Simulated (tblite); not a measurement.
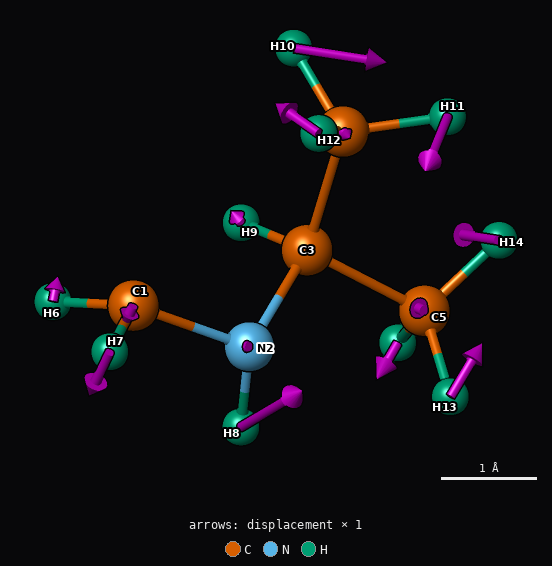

This is a relaxation of C4H10N (multiplicity 2). The starting structure is drawn; purple arrows show the displacements, at their true length. The two geometries are superimposed by the best rigid fit.

Style: ball-and-stick. Shown at a tilt.

Level of theory: GFN2-xTB geometry optimisation, gas phase (tblite). 

What did the optimiser do to the structure, and how much energy did it gain?

The energy falls by 114.2 kJ/mol in 140 geometry steps. An H atom moves most after the best rigid fit: 1.39 Å. Largest moves by element: H 1.39 Å, C 0.28 Å, N 0.11 Å. Some distances before and after: C–N 1.433 → 1.388 Å, C–H 1.126 → 1.089 Å, H–N 1.048 → 1.013 Å, C–H 1.106 → 1.074 Å. Among the angles between lasting bonds that change: C–N–H 106.1° → 112.9°, C–N–C 112.7° → 119.2°, C–C–H 114.9° → 109.8°. Among other motions, groups turn about C–C by about 60°, C–C by about 45°.

Time and hardware: the GFN2-xTB geometry optimisation behind this (15 atoms in its input) took 0.64 s of wall time on one thread of Arm Neoverse V1, with a peak memory of 0.17 GiB. The host was shared, so the time is rough.
